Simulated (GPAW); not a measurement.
# O/Ta(100): work function by functional and basis, part 2 of 2

Aim: the work function of both faces of O/Ta(100), and its spread over functionals and bases.

GPAW 26.7.0; GPAW, PAW setups; slab in vacuum, relaxation (the session's first sound run).

So far, upper work function (eV): step 2 (relaxing the atoms, PBE, GPAW) 8.57; step 3 (plane waves, PBE) 8.57; step 4 (self-consistent run: xc = "RPBE") 8.47.

## (5) Self-consistent run: xc = "LDA"

The same geometry under LDA, to see how far the functional moves the levels against the vacuum.

File run.py:

```python
import json
import numpy as np
from ase import Atoms
from gpaw import GPAW, PW

slab = Atoms(
    ['Ta', 'Ta', 'Ta', 'Ta', 'Ta', 'O'],
    positions=[
        [0.00000, 0.00000, 9.00000],
        [1.65500, 1.65500, 10.65500],
        [0.00000, 0.00000, 12.31000],
        [1.65500, 1.65500, 14.01885],
        [0.00000, -0.00000, 15.92036],
        [0.00000, -0.00000, 17.65160]],
    cell=[[3.31, 0.0, 0.0], [0.0, 3.31, 0.0], [0.0, 0.0, 26.98]],
    pbc=[True, True, False])

slab.calc = GPAW(mode=PW(500), xc='LDA', kpts={'size': (10, 10, 1), 'gamma': True},
                 occupations={'name': 'fermi-dirac', 'width': 0.1}, nbands='160%',
                 convergence={'density': 1e-05}, maxiter=200,
                 poissonsolver={'dipolelayer': 'xy'},
                 symmetry={'tolerance': 1e-3}, txt='slab.txt')
result = {}
energy = slab.get_potential_energy()
fermi = slab.calc.get_fermi_level()
v = slab.calc.get_electrostatic_potential().mean((0, 1)) - fermi
n = slab.calc.get_pseudo_density().mean((0, 1))
L = slab.cell[2, 2]
z = np.arange(len(v)) * L / len(v)
low, high = slab.positions[:, 2].min(), slab.positions[:, 2].max()
below, above = np.interp([low - 6.8, high + 6.8], z, v)
slopes = [np.interp(x, z, np.gradient(v, z)) for x in (low - 6.8, high + 6.8)]
eps = np.array([[slab.calc.get_eigenvalues(k, s) for k in range(len(slab.calc.get_ibz_k_points()))]
                for s in range(slab.calc.get_number_of_spins())]) - fermi
top, bottom = eps[eps < 0].max(), eps[eps > 0].min()
dipole = slab.get_dipole_moment()[2]
print(f'energy {energy:.4f} eV, Fermi level {fermi:.4f} eV, dipole {dipole:.5f} e A')
print(f'potential 6.8 A off the faces, from the Fermi level: lower {below:.4f} eV, upper {above:.4f} eV')
print(f'slope of the potential there: lower {slopes[0]:.5f}, upper {slopes[1]:.5f} eV/A')
print(f'nearest levels on the mesh: {top:.4f} and {bottom:.4f} eV')
print('magnetic moment', round(slab.get_magnetic_moment(), 3))
result.update(energy=energy, fermi=fermi, dipole=dipole, below=below, above=above, slopes=slopes, edges=[top, bottom],
              z=z.tolist(), v=v.tolist(), n=n.tolist(), positions=slab.positions.tolist(),
              forces=slab.get_forces(apply_constraint=False).tolist(), moments=slab.get_magnetic_moments().tolist())
json.dump(result, open('result.json', 'w'))
```

Launch:

```bash
OMP_NUM_THREADS=1 OPENBLAS_NUM_THREADS=1 python run.py
```

The log of the run:

```text
energy -58.6259 eV, Fermi level -0.6399 eV, dipole -0.27861 e A
potential 6.8 A off the faces, from the Fermi level: lower 4.2222 eV, upper 8.8221 eV
slope of the potential there: lower 0.00008, upper 0.00036 eV/A
nearest levels on the mesh: -0.0404 and 0.0218 eV
magnetic moment 0.0
```

Elapsed: 6.1 min, on 1 thread of Arm Neoverse V1, shared host; peak memory 0.4 GiB.

Numbers from this step:

```
dipole along the normal                    : -0.2786 e·Å
levels nearest the Fermi level on the mesh : -0.04037, 0.02177 eV from the Fermi level
upper work function                        : 8.822 eV
lower work function                        : 4.222 eV
```

The upper face's work function is 8.822 eV, against 8.572 eV in the first plane-wave PBE run at this geometry.

## (6) OptPBE vdW: xc = "optPBE-vdW"

The same geometry under optPBE-vdW, to see how far the functional moves the levels against the vacuum (the van der Waals functionals take revPBE setups).

run.py: that of step 5 with these lines changed.

```diff
@@ -17,3 +17,3 @@
 
-slab.calc = GPAW(mode=PW(500), xc='LDA', kpts={'size': (10, 10, 1), 'gamma': True},
+slab.calc = GPAW(mode=PW(500), xc='optPBE-vdW', kpts={'size': (10, 10, 1), 'gamma': True},
                  occupations={'name': 'fermi-dirac', 'width': 0.1}, nbands='160%',
```

The log of the run:

```text
energy -140.2696 eV, Fermi level -0.4960 eV, dipole -0.27993 e A
potential 6.8 A off the faces, from the Fermi level: lower 4.1866 eV, upper 8.8082 eV
slope of the potential there: lower 0.00003, upper 0.00037 eV/A
nearest levels on the mesh: -0.0317 and 0.0170 eV
magnetic moment 0.0
```

Run time: 7 min. Hardware: 1 thread; peak memory 0.62 GiB.

Numbers from this step:

```yaml
dipole_along_the_normal: -0.2799 e·Å
levels_nearest_the_fermi_level_on_the_mesh: -0.03168, 0.01696 eV from the Fermi level
upper_work_function: 8.808 eV
lower_work_function: 4.187 eV
```

The upper face's work function is 8.808 eV, against 8.572 eV in the first plane-wave PBE run at this geometry.

## (7) Self-consistent run: xc = "vdW-DF2"

The same geometry under vdW-DF2, to see how far the functional moves the levels against the vacuum (the van der Waals functionals take revPBE setups).

run.py: that of step 6 with these lines changed.

```diff
@@ -17,3 +17,3 @@
 
-slab.calc = GPAW(mode=PW(500), xc='optPBE-vdW', kpts={'size': (10, 10, 1), 'gamma': True},
+slab.calc = GPAW(mode=PW(500), xc='vdW-DF2', kpts={'size': (10, 10, 1), 'gamma': True},
                  occupations={'name': 'fermi-dirac', 'width': 0.1}, nbands='160%',
```

The log of the run:

```text
energy -798.6895 eV, Fermi level -0.5546 eV, dipole -0.28677 e A
potential 6.8 A off the faces, from the Fermi level: lower 4.3312 eV, upper 9.0656 eV
slope of the potential there: lower -0.00004, upper 0.00035 eV/A
nearest levels on the mesh: -0.0346 and 0.0390 eV
magnetic moment 0.0
```

Elapsed: 12 min, on 1 thread; peak memory 0.62 GiB.

Numbers from this step:

* dipole along the normal: -0.2868 e·Å
* levels nearest the Fermi level on the mesh: -0.03461, 0.03904 eV from the Fermi level
* upper work function: 9.066 eV
* lower work function: 4.331 eV

The electrostatic potential energy of an electron (without an applied field's), less the Fermi level, planar mean oscillates, so the rows of the table below give means over windows of 2 Å about each position, cut where the curve ends. Its maxima inside the range that stand out by 2 % of the span (Å: eV): 9.8: -7.15, 11.5: -7.18, 13.2: -6.40, 14.9: -4.23, 17.2: 2.47, 26.5: 9.07. Its minima: 9.1: -17.7, 10.7: -17.5, 12.3: -17.4, 14.0: -17.4, 15.9: -17.4, 17.6: -2.24.

Electrostatic potential energy of an electron (without an applied field's), less the Fermi level, planar mean against z; means over each step:

| z (Å) | electrostatic potential energy of an electron (without an applied field's), less the Fermi level, planar mean (eV) |
| --- | --- |
| 0 | 4.78 |
| 2 | 4.33 |
| 4 | 4.33 |
| 6 | 4.13 |
| 8 | -3.71 |
| 10 | -12.9 |
| 12 | -11.7 |
| 14 | -10.5 |
| 16 | -9.03 |
| 18 | 4.19 |
| 20 | 9.05 |
| 22 | 9.06 |
| 24 | 9.07 |
| 26 | 8.93 |

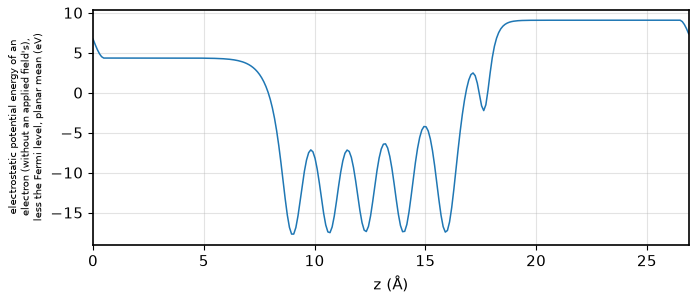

Electrostatic potential energy of an electron (without an applied field's), less the Fermi level, planar mean against z.

The upper face's work function is 9.066 eV, against 8.572 eV in the first plane-wave PBE run at this geometry.

## (8) Self-consistent run: xc = "revPBE"

The same geometry under revPBE, to see how far the functional moves the levels against the vacuum.

run.py: that of step 7 with these lines changed.

```diff
@@ -17,3 +17,3 @@
 
-slab.calc = GPAW(mode=PW(500), xc='vdW-DF2', kpts={'size': (10, 10, 1), 'gamma': True},
+slab.calc = GPAW(mode=PW(500), xc='revPBE', kpts={'size': (10, 10, 1), 'gamma': True},
                  occupations={'name': 'fermi-dirac', 'width': 0.1}, nbands='160%',
```

The log of the run:

```text
energy -51.4307 eV, Fermi level -0.2656 eV, dipole -0.27753 e A
potential 6.8 A off the faces, from the Fermi level: lower 3.8791 eV, upper 8.4611 eV
slope of the potential there: lower 0.00005, upper 0.00036 eV/A
nearest levels on the mesh: -0.0183 and 0.0465 eV
magnetic moment 0.0
```

Elapsed: 6 min, on 1 thread; peak memory 0.4 GiB.

This step gave:

| Item | Value |
| --- | --- |
| dipole along the normal | -0.2775 e·Å |
| levels nearest the Fermi level on the mesh | -0.01827, 0.04653 eV from the Fermi level |
| upper work function | 8.461 eV |
| lower work function | 3.879 eV |

The upper face's work function is 8.461 eV, against 8.572 eV in the first plane-wave PBE run at this geometry.

## (9) Real-space grid: mode = "fd"

A real-space grid is a second complete basis, so it checks the plane-wave result.

run.py: that of step 8 with these lines changed.

```diff
@@ -3,3 +3,3 @@
 from ase import Atoms
-from gpaw import GPAW, PW
+from gpaw import GPAW
 
@@ -17,3 +17,3 @@
 
-slab.calc = GPAW(mode=PW(500), xc='revPBE', kpts={'size': (10, 10, 1), 'gamma': True},
+slab.calc = GPAW(mode='fd', h=0.18, xc='PBE', kpts={'size': (10, 10, 1), 'gamma': True},
                  occupations={'name': 'fermi-dirac', 'width': 0.1}, nbands='160%',
```

The log of the run:

```text
energy -53.9980 eV, Fermi level -6.2859 eV, dipole -0.27793 e A
potential 6.8 A off the faces, from the Fermi level: lower 3.9906 eV, upper 8.5811 eV
slope of the potential there: lower -0.00004, upper 0.00000 eV/A
nearest levels on the mesh: -0.0137 and 0.0578 eV
magnetic moment 0.0
```

The job ended after 22 min (1 thread; peak memory 1.8 GiB).

This step gave:

```yaml
dipole_along_the_normal: -0.2779 e·Å
levels_nearest_the_fermi_level_on_the_mesh: -0.01374, 0.05778 eV from the Fermi level
upper_work_function: 8.581 eV
lower_work_function: 3.991 eV
```

The upper face's work function is 8.581 eV, against 8.572 eV in the first plane-wave PBE run at this geometry.

## (10) Atomic orbitals: mode = "lcao"

Atom-centred orbitals end a few angstrom from the surface, which tests how much the density's tail matters.

run.py: that of step 9 with these lines changed.

```diff
@@ -17,4 +17,4 @@
 
-slab.calc = GPAW(mode='fd', h=0.18, xc='PBE', kpts={'size': (10, 10, 1), 'gamma': True},
-                 occupations={'name': 'fermi-dirac', 'width': 0.1}, nbands='160%',
+slab.calc = GPAW(mode='lcao', basis='dzp', h=0.18, xc='PBE', kpts={'size': (10, 10, 1), 'gamma': True},
+                 occupations={'name': 'fermi-dirac', 'width': 0.1}, nbands='120%',
                  convergence={'density': 1e-05}, maxiter=200,
```

The log of the run:

```text
energy -52.0287 eV, Fermi level -6.2605 eV, dipole -0.27740 e A
potential 6.8 A off the faces, from the Fermi level: lower 3.9697 eV, upper 8.5513 eV
slope of the potential there: lower 0.00000, upper 0.00000 eV/A
nearest levels on the mesh: -0.0041 and 0.0559 eV
magnetic moment 0.0
```

Run time: 22 min. Hardware: 1 thread; peak memory 0.55 GiB.

Numbers from this step:

```
dipole along the normal                    : -0.2774 e·Å
levels nearest the Fermi level on the mesh : -0.004124, 0.05591 eV from the Fermi level
upper work function                        : 8.551 eV
lower work function                        : 3.970 eV
```

The upper face's work function is 8.551 eV, against 8.572 eV in the first plane-wave PBE run at this geometry.

## (11) Cost and result by level

Times are for 1 thread of Arm Neoverse V1, shared host. The series side by side:

| no. | run | upper work function (eV) | lower work function (eV) | time | memory (GiB) |
| --- | --- | --- | --- | --- | --- |
| 1 | pw | 8.572 | 3.991 | 6.8 min | 0.4 |
| 2 | RPBE | 8.465 | 3.864 | 6.5 min | 0.4 |
| 3 | LDA | 8.822 | 4.222 | 6.1 min | 0.4 |
| 4 | optPBE vdW | 8.808 | 4.187 | 7 min | 0.62 |
| 5 | vdW DF2 | 9.066 | 4.331 | 12 min | 0.62 |
| 6 | revPBE | 8.461 | 3.879 | 6 min | 0.4 |
| 7 | fd | 8.581 | 3.991 | 22 min | 1.8 |
| 8 | lcao | 8.551 | 3.970 | 22 min | 0.55 |

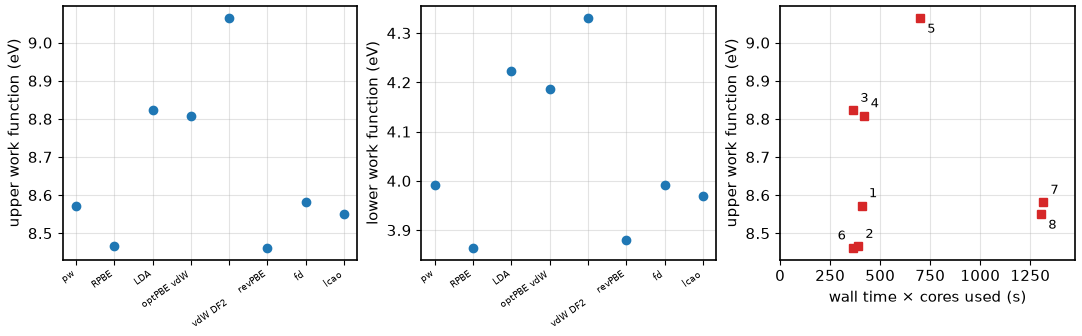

The series as plots; the last panel sets the first result against cost, with the runs numbered as in the table.

## (12) Side by side

Results and costs are gathered.

This step: comparison of work functions, dipole and cost (GPAW 26.7.0).

Ladder, by row:

| step | code | work function, upper (eV) | work function, lower (eV) | dipole (e Å) | wall time (s) | peak memory (GiB) | threads |
| --- | --- | --- | --- | --- | --- | --- | --- |
| pw | GPAW | 8.572 | 3.991 | -0.2775 | 409.2 | 0.4 | 1 |
| RPBE | GPAW | 8.465 | 3.864 | -0.2787 | 390.9 | 0.4 | 1 |
| LDA | GPAW | 8.822 | 4.222 | -0.2786 | 365.8 | 0.4 | 1 |
| optPBE-vdW | GPAW | 8.808 | 4.187 | -0.2799 | 417.7 | 0.62 | 1 |
| vdW-DF2 | GPAW | 9.066 | 4.331 | -0.2868 | 700.2 | 0.62 | 1 |
| revPBE | GPAW | 8.461 | 3.879 | -0.2775 | 361.9 | 0.4 | 1 |
| fd | GPAW | 8.581 | 3.991 | -0.2779 | 1316 | 1.8 | 1 |
| lcao | GPAW | 8.551 | 3.97 | -0.2774 | 1305 | 0.55 | 1 |

## (13) What came out

```
work function, upper and lower face : 8.572 and 3.991 eV
dipole along the normal             : -0.277 e Å
```

In words: With plane waves and PBE the work function is 8.57 eV on the upper face and 3.99 eV on the lower. The two faces differ by 4.6 eV, the step that the slab's dipole makes (e p/(ε0 A) gives 4.6 eV), so the dipole layer is needed. Over the sound runs of the table the upper face's work function spans 8.461 (revPBE) to 9.066 eV (vdW-DF2). A step this large can push the bands of the two faces into overlap; where that closed the gap, the step is pinned by the semilocal gap, which is too small. The cell of 11.0 Å² holds one O, started on one chosen site; other sites and coverages weren't tried. The in-plane lattice was kept as typed, which isn't the functional's own and leaves some strain; spin-orbit coupling and temperature are left out.

[Logs are printed without paths, hosts, clocks, repeated set-up lines and the standing remarks that a program may print on its own settings, such as how far it seeks lower states.]

[Hosts, paths, dates, database ids (printed as entryN), source tags and the programs' standing remarks are cut or masked in the printed files.]
